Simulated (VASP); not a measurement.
# BaWO4: structure and properties in VASP, part 3 of 7

How well does PBEsol reproduce what experiment finds for BaWO4? The cell is relaxed first, and properties follow on it. The start is a computed cell from the Materials Project.

VASP 6.6.1, plane waves and PAW; the level of theory is named at each step.

So far, gap on the k-mesh (eV): step 2 (full relaxation (PBEsol)) 4.58. The relaxed cell has a = 5.628, c = 12.646 Å (conventional setting).

## Step 5: Band structure (PBEsol)

Level of this step: PBEsol; plane waves and PAW (Ba_sv, W, O) (VASP).

The mesh alone shows little of the dispersion and can miss band extrema, so KPOINTS_OPT adds a path through the symmetry points after the self-consistent cycle.

The input, INCAR:

```
SYSTEM = BaWO4
PREC = Accurate
ENCUT = 520
EDIFF = 1E-06
NELM = 100
ISMEAR = 0
SIGMA = 0.05
LREAL = .FALSE.
ALGO = Normal
GGA = PS
NBANDS = 68
LASPH = .TRUE.
LORBIT = 11
LWAVE = .FALSE.
LCHARG = .FALSE.
KPAR = 8
```

The input, POSCAR:

```
BaWO4
1.0
   -5.6283776970     -0.0000000909      0.0000000000
   -0.0000000909      5.6283776970      0.0000000000
    2.8141888940     -2.8141888030     -6.3229799096
Ba W O
2 2 8
Direct
    0.2500000000      0.7500000000      0.5000000000
    0.5000000000      0.5000000000      0.0000000000
    0.7500000000      0.2500000000      0.5000000000
    0.0000000000      0.0000000000      0.0000000000
    0.9513099671      0.3109390411      0.1587866994
    0.2074767323      0.8478476584      0.1587866994
    0.5425232677      0.4021523416      0.3412133006
    0.5978476584      0.2013099671      0.6587866994
    0.1521523416      0.0486900329      0.8412133006
    0.6890609589      0.7925232677      0.8412133006
    0.0609390411      0.4574767323      0.6587866994
    0.7986900329      0.9390609589      0.3412133006
```

The input, KPOINTS:

```
Automatic mesh
0
Gamma
5 5 5
0 0 0
```

The input, KPOINTS_OPT:

```
Line mode
12
Line-mode
Reciprocal
  0.00000000   0.00000000   0.00000000 GAMMA
  0.50000000   0.50000000  -0.50000000 X

  0.50000000   0.50000000  -0.50000000 X
  0.59904507   0.40095493  -0.50000000 Y

  0.59904507   0.40095493  -0.50000000 Y
  0.59904507   0.00000000  -0.29952254 S

  0.59904507   0.00000000  -0.29952254 S
  0.00000000   0.00000000   0.00000000 GAMMA

  0.00000000   0.00000000   0.00000000 GAMMA
  0.00000000   0.00000000   0.50000000 Z

  0.00000000   0.00000000   0.50000000 Z
  0.40095493   0.00000000   0.29952254 S1

  0.40095493   0.00000000   0.29952254 S1
  0.50000000   0.00000000   0.00000000 N

  0.50000000   0.00000000   0.00000000 N
  0.50000000   0.50000000  -0.25000000 P

  0.50000000   0.50000000  -0.25000000 P
  0.40095493   0.40095493   0.09904507 Y1

  0.40095493   0.40095493   0.09904507 Y1
  0.00000000   0.00000000   0.50000000 Z

  0.50000000   0.50000000  -0.50000000 X
  0.50000000   0.50000000  -0.25000000 P
```

PAW data sets: Ba_sv, W and O (PBE family, release 64).

Launch:

```bash
$ mpirun -np 8 vasp_std
```

Output:

```text
[... set-up lines as in an earlier step ...]
 entering main loop
       N       E                     dE             d eps       ncg     rms          rms(c)
DAV:   1     0.474399236943E+03    0.47440E+03   -0.38977E+04  2888   0.109E+03
DAV:   2    -0.888042606914E+02   -0.56320E+03   -0.53259E+03  3728   0.272E+02
DAV:   3    -0.125252516338E+03   -0.36448E+02   -0.36043E+02  3480   0.700E+01
DAV:   4    -0.126002101321E+03   -0.74958E+00   -0.74725E+00  4168   0.917E+00
DAV:   5    -0.126007441150E+03   -0.53398E-02   -0.53371E-02  3516   0.781E-01    0.802E+01
DAV:   6    -0.106803120145E+03    0.19204E+02   -0.66665E+01  3528   0.325E+01    0.190E+01
DAV:   7    -0.105482866840E+03    0.13203E+01   -0.11042E+01  3432   0.152E+01    0.262E+01
DAV:   8    -0.105204968901E+03    0.27790E+00   -0.13010E+00  3604   0.623E+00    0.120E+01
DAV:   9    -0.105006954435E+03    0.19801E+00   -0.17009E-01  3468   0.251E+00    0.878E-01
DAV:  10    -0.105003019153E+03    0.39353E-02   -0.35456E-02  3568   0.615E-01    0.790E-01
DAV:  11    -0.105001285829E+03    0.17333E-02   -0.31552E-03  3340   0.247E-01    0.440E-01
DAV:  12    -0.105001626701E+03   -0.34087E-03   -0.44223E-04  3020   0.962E-02    0.472E-02
DAV:  13    -0.105001664064E+03   -0.37363E-04   -0.42017E-05  3512   0.217E-02    0.492E-02
DAV:  14    -0.105001671273E+03   -0.72097E-05   -0.93188E-06  3052   0.124E-02    0.213E-02
DAV:  15    -0.105001671684E+03   -0.41011E-06   -0.10921E-06  2640   0.529E-03
   1 F= -.10500167E+03 E0= -.10500167E+03  d E =-.613556E-16
 Start KPOINTS_OPT (optional k-point list driver)
k-point batch [1-21\132]
       N       E                     dE             ncg
DAV:   1     0.351826245379E+03   -0.30612E+05     2856
DAV:   2    -0.108155881477E+05   -0.11167E+05     3628
DAV:   3    -0.115820086095E+05   -0.76642E+03     3376
DAV:   4    -0.115988674218E+05   -0.16859E+02     4168
DAV:   5    -0.115989886513E+05   -0.12123E+00     3428
DAV:   6    -0.115989919773E+05   -0.33260E-02     3532
DAV:   7    -0.115989920534E+05   -0.76098E-04     3332
DAV:   8    -0.115989920553E+05   -0.19714E-05     2612
DAV:   9    -0.115989920555E+05   -0.13169E-06     2004
[...]
k-point batch [127-132\132]
       N       E                     dE             ncg
DAV:   1     0.248235500951E+05   -0.12255E+05      816
DAV:   2     0.216654447183E+05   -0.31581E+04     1016
DAV:   3     0.214497756313E+05   -0.21567E+03      976
DAV:   4     0.214448667383E+05   -0.49089E+01     1184
DAV:   5     0.214448463044E+05   -0.20434E-01      980
DAV:   6     0.214448460509E+05   -0.25350E-03      936
DAV:   7     0.214448460447E+05   -0.61822E-05      932
DAV:   8     0.214448460445E+05   -0.17186E-06      648
```

Run time: 1.8 min. Hardware: 8 MPI ranks of Intel Xeon 6975P-C (Granite Rapids), shared host; peak memory 5 GiB.

From OUTCAR (step 5):

```text
   k-points           NKPTS =     21   k-points in BZ     NKDIM =     21   number of bands    NBANDS=     68

   NELECT =      80.0000    total number of electrons

 E-fermi :   0.3393

 k-point     1 :       0.0000    0.0000    0.0000
  band No.  band energies     occupation
    ...
     36      -0.4205      2.00000
     37      -0.4205      2.00000
     38      -0.1949      2.00000
     39       0.0670      2.00000
     40       0.0670      2.00000
     41       4.6667      0.00000
     42       4.8809      0.00000
     43       5.1123      0.00000
     44       5.2274      0.00000
     45       5.4677      0.00000
    ...

  Total        0.0825964      0.0825964      0.0397868     -0.0000002     -0.0000000     -0.0000000
  in kB        0.6606685      0.6606685      0.3182450     -0.0000015     -0.0000000     -0.0000000
  external PRESSURE =       0.5465273 kB  Pullay stress =       0.0000000 kB

 POSITION                                       TOTAL-FORCE (eV/Angst)
 -----------------------------------------------------------------------------------
     -0.00000      2.81419     -3.16149         0.000000     -0.000000      0.000000
     -2.81419      2.81419      0.00000         0.000000     -0.000000      0.000000
     -2.81419     -0.00000     -3.16149         0.000000     -0.000000      0.000000
      0.00000      0.00000      0.00000         0.000000     -0.000000      0.000000
     -4.90748      1.30323     -1.00401         0.001660      0.002537     -0.003386
     -0.72090      4.32515     -1.00401        -0.001660     -0.002537     -0.003386
     -2.09329      1.30323     -2.15748         0.001660      0.002537      0.003386
     -1.51096     -0.72090     -4.16550         0.002537     -0.001660     -0.003386
      1.51096     -2.09329     -5.31897        -0.002537      0.001660      0.003386
     -1.51096      2.09329     -5.31897         0.002537     -0.001660      0.003386
      1.51096      0.72090     -4.16550        -0.002537      0.001660     -0.003386
     -3.53509      4.32515     -2.15748        -0.001660     -0.002537      0.003386
 -----------------------------------------------------------------------------------
    total drift:                               -0.000000      0.000000      0.000000

  FREE ENERGIE OF THE ION-ELECTRON SYSTEM (eV)
  ---------------------------------------------------
  free  energy   TOTEN  =      -105.0016716835 eV

  energy  without entropy=     -105.0016716835  energy(sigma->0) =     -105.00167168

[... 9 parts as in an earlier step ...]

[... 7 further parts left out ...]
```

Spin-orbit coupling is off here; with elements this heavy it splits and shifts levels by tenths of an eV or more. The cell is typed on its shortest vectors, so the axes of tensors and the coordinates of k-points follow the printed cell and not the standard setting.

This step gave:

* bands: 68
* Fermi energy: 0.3393 eV
* pressure: 0.05465 GPa
* least gap on mesh and path: 4.572 eV
* least direct gap on mesh and path: 4.600 eV
* conduction bottom at k: 0, 0, 0.5

Electronic bands along the path, in eV, zero at the valence-band top; v1 is the highest filled band, c1 the lowest empty one:

```csv
point,v4,v3,v2,v1,c1,c2,c3,c4
Γ,-0.49,-0.26,0.00,0.00,4.60,4.81,5.05,5.16
X,-0.34,-0.34,-0.27,-0.27,4.71,4.71,5.16,5.16
Y,-0.35,-0.33,-0.26,-0.19,4.64,4.86,5.09,5.12
S,-0.41,-0.30,-0.17,-0.09,4.86,4.90,4.98,4.99
Γ,-0.49,-0.26,0.00,0.00,4.60,4.81,5.05,5.16
Z,-0.27,-0.27,-0.11,-0.11,4.57,4.57,4.86,4.86
S1,-0.41,-0.30,-0.17,-0.09,4.86,4.90,4.98,4.99
N,-0.44,-0.40,-0.20,-0.12,4.85,4.93,5.01,5.11
P,-0.35,-0.35,-0.26,-0.26,4.72,4.72,5.14,5.14
Y1,-0.35,-0.33,-0.26,-0.19,4.64,4.86,5.09,5.12
Z,-0.27,-0.27,-0.11,-0.11,4.57,4.57,4.86,4.86
jump to X,-0.34,-0.34,-0.27,-0.27,4.71,4.71,5.16,5.16
P,-0.35,-0.35,-0.26,-0.26,4.72,4.72,5.14,5.14
```

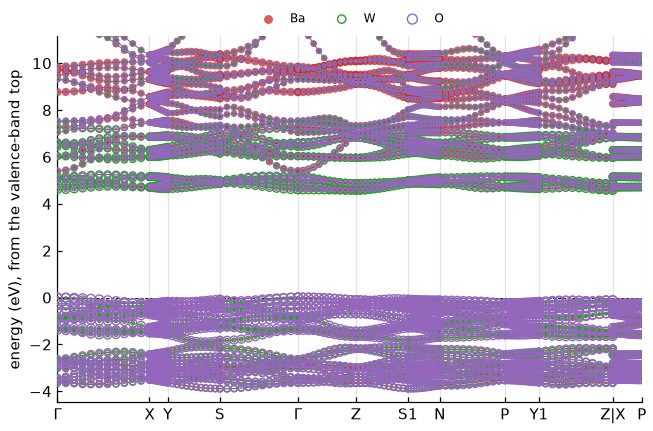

Electronic bands along the path; dots are coloured as in the legend, and their area grows with the weight.

The path finds the gap of the mesh within 0.02 eV, so the mesh comes close to both band edges.

## Step 6: Density of states (PBEsol)

Here the states are counted by energy and projected on the atoms. The mesh is finer than in the run before.

INCAR, as its differences from that of step 5:

```diff
@@ -5,3 +5,3 @@
 NELM = 100
-ISMEAR = 0
+ISMEAR = -5
 SIGMA = 0.05
@@ -16 +16,2 @@
 KPAR = 8
+NEDOS = 2001
```

POSCAR is that of step 5.

The input, KPOINTS:

```
Automatic mesh
0
Gamma
7 7 7
0 0 0
```

Launch:

```bash
$ mpirun -np 8 vasp_std
```

Output:

```text
[... set-up lines as in an earlier step ...]
 entering main loop
       N       E                     dE             d eps       ncg     rms          rms(c)
DAV:   1     0.472729859720E+03    0.47273E+03   -0.38889E+04  7128   0.108E+03
DAV:   2    -0.888592876129E+02   -0.56159E+03   -0.52959E+03  9296   0.272E+02
DAV:   3    -0.125245587725E+03   -0.36386E+02   -0.35983E+02  8536   0.696E+01
DAV:   4    -0.126001618556E+03   -0.75603E+00   -0.75363E+00 10312   0.919E+00
DAV:   5    -0.126007441533E+03   -0.58230E-02   -0.58217E-02  8540   0.814E-01    0.802E+01
DAV:   6    -0.106802073142E+03    0.19205E+02   -0.66680E+01  8792   0.325E+01    0.190E+01
DAV:   7    -0.105483819102E+03    0.13183E+01   -0.11062E+01  8528   0.152E+01    0.263E+01
DAV:   8    -0.105210472382E+03    0.27335E+00   -0.13191E+00  8932   0.627E+00    0.122E+01
DAV:   9    -0.105007007237E+03    0.20347E+00   -0.17509E-01  8608   0.253E+00    0.856E-01
DAV:  10    -0.105002934272E+03    0.40730E-02   -0.36808E-02  8800   0.628E-01    0.788E-01
DAV:  11    -0.105001293902E+03    0.16404E-02   -0.31007E-03  8324   0.243E-01    0.426E-01
DAV:  12    -0.105001625592E+03   -0.33169E-03   -0.42258E-04  7492   0.945E-02    0.435E-02
DAV:  13    -0.105001664092E+03   -0.38499E-04   -0.44003E-05  8676   0.224E-02    0.482E-02
DAV:  14    -0.105001671689E+03   -0.75976E-05   -0.96652E-06  7544   0.126E-02    0.209E-02
DAV:  15    -0.105001672084E+03   -0.39476E-06   -0.10829E-06  6456   0.522E-03
   1 F= -.10500167E+03 E0= -.10500167E+03  d E =0.000000E+00
```

The job ended after 60 s (8 MPI ranks; peak memory 5.6 GiB; 7.9 min of CPU time).

Parts of OUTCAR (step 6):

```text
   k-points           NKPTS =     52   k-points in BZ     NKDIM =     52   number of bands    NBANDS=     68

   NELECT =      80.0000    total number of electrons

 E-fermi :   0.0828

 k-point     1 :       0.0000    0.0000    0.0000
  band No.  band energies     occupation
    ...
     36      -0.4205      2.00000
     37      -0.4205      2.00000
     38      -0.1949      2.00000
     39       0.0670      2.00000
     40       0.0670      2.00000
     41       4.6667      0.00000
     42       4.8808      0.00000
     43       5.1123      0.00000
     44       5.2273      0.00000
     45       5.4677      0.00000
    ...

  Total        0.0829349      0.0829349      0.0399244     -0.0000002     -0.0000000     -0.0000000
  in kB        0.6633758      0.6633758      0.3193451     -0.0000015     -0.0000000     -0.0000000
  external PRESSURE =       0.5486989 kB  Pullay stress =       0.0000000 kB

 POSITION                                       TOTAL-FORCE (eV/Angst)
 -----------------------------------------------------------------------------------
     -0.00000      2.81419     -3.16149         0.000000      0.000000      0.000000
     -2.81419      2.81419      0.00000         0.000000      0.000000      0.000000
     -2.81419     -0.00000     -3.16149         0.000000      0.000000      0.000000
      0.00000      0.00000      0.00000         0.000000      0.000000      0.000000
     -4.90748      1.30323     -1.00401         0.001640      0.002523     -0.003373
     -0.72090      4.32515     -1.00401        -0.001640     -0.002523     -0.003373
     -2.09329      1.30323     -2.15748         0.001640      0.002523      0.003373
     -1.51096     -0.72090     -4.16550         0.002523     -0.001640     -0.003373
      1.51096     -2.09329     -5.31897        -0.002523      0.001640      0.003373
     -1.51096      2.09329     -5.31897         0.002523     -0.001640      0.003373
      1.51096      0.72090     -4.16550        -0.002523      0.001640     -0.003373
     -3.53509      4.32515     -2.15748        -0.001640     -0.002523      0.003373
 -----------------------------------------------------------------------------------
    total drift:                               -0.000000      0.000000      0.000000

  FREE ENERGIE OF THE ION-ELECTRON SYSTEM (eV)
  ---------------------------------------------------
  free  energy   TOTEN  =      -105.0016720841 eV

  energy  without entropy=     -105.0016720841  energy(sigma->0) =     -105.00167208

[... 8 parts as in an earlier step ...]

[... 8 further parts left out ...]
```

Numbers from this step:

- irreducible k-points: 52
- Fermi energy: 0.0828 eV
- pressure: 0.05487 GPa
- conduction bottom at k: 0, 0, 0.4286
- gap on the k-mesh: 4.574 eV

The density of states has structure finer than the step of the table below, so its rows give means over 2 eV, whole bins alone (the curve runs from -12.0 to 6.22 eV). Peaks (eV: height): total -9.5: 43.5, -2.9: 29.8, -0.3: 25.2, -0.2: 22.9; O p -2.9: 14.2, -0.8: 10.5, -0.3: 17.4, -0.2: 16.3; W d -3.2: 7.52, -2.9: 10.2, 4.7: 8.21, 4.9: 10.5; W p -1.6: 1.03, -1.4: 1.48, -0.8: 0.845, 6.1: 0.995; Ba d -2.9: 0.212, -1.4: 0.220, 4.7: 0.759, 6.1: 1.62.

States under -12.0 eV and over 6.2 eV are left out. Density of states against energy, zero at the valence-band top; means over each step; 7 of 9 lines; values in states/eV/cell:

```csv
energy (eV),total,O p,W d,W p,Ba d,W s,Ba p
-10,5.99,0.128,0.0661,0.0164,6.0e-4,0.0157,5.20
-8,0,0,0,0,0,0,0
-6,0,0,0,0,0,0,0
-4,6.69,3.00,2.29,0.0220,0.0633,0.0452,0.106
-2,9.16,5.01,1.36,0.382,0.0993,0.433,0.160
0,8.09,5.49,0.0526,0.229,0.0664,0.00808,0.104
2,0,0,0,0,0,0,0
4,2.63,0.553,1.51,0.00735,0.105,0.00304,0.00862
```

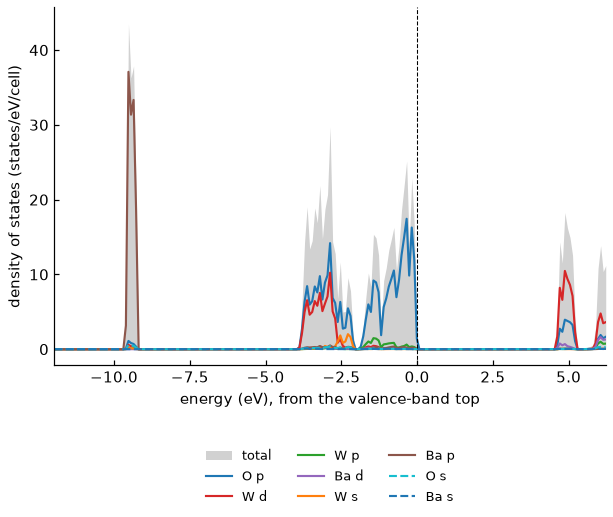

Density of states, plotted against energy.

The gap on this mesh is 4.57 eV. In the top eV of the valence band the largest shares in the PAW spheres are O p 68 %; in the lowest eV of the conduction band, W d 57 % and O p 22 %. The rest lies in smaller channels or between the spheres.

(Part 3 of 7 ends here.)

[Lines on the potential files, build, host, timing and source positions are cut from VASP's logs without a mark.]

[Logs are printed without paths, hosts, clocks, repeated set-up lines and the standing remarks that a program may print on its own settings, such as how far it seeks lower states.]

[Hosts, paths, dates, database ids (printed as entryN), source tags and the programs' standing remarks are cut or masked in the printed files.]

[A measured line is paired with the nearest computed mode of its activity, which favours agreement.]

[In band tables of VASP the shares of atoms and orbitals are scaled to a sum of 1 inside the atoms' spheres.]
